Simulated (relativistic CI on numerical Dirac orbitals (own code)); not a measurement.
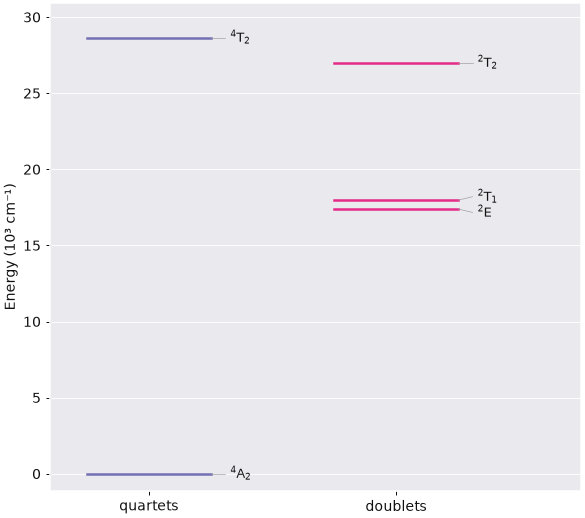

Terms of d³ with B = 750 and C = 3,870 cm⁻¹ in a field of Oh symmetry with 10Dq = 28,650 cm⁻¹. Parametric ligand-field model of a d shell (Racah B and C, crystal field, no spin-orbit coupling), computed by exact diagonalisation.

**Give the ground term and the d–d bands.**

The ground term is ⁴A₂, with 0.0 electrons in the e pair. Lowest spin-allowed bands: ⁴T₂ at 28,600 cm⁻¹. Lowest spin-forbidden terms: ²E at 17,400 cm⁻¹ and ²T₁ at 18,000 cm⁻¹.
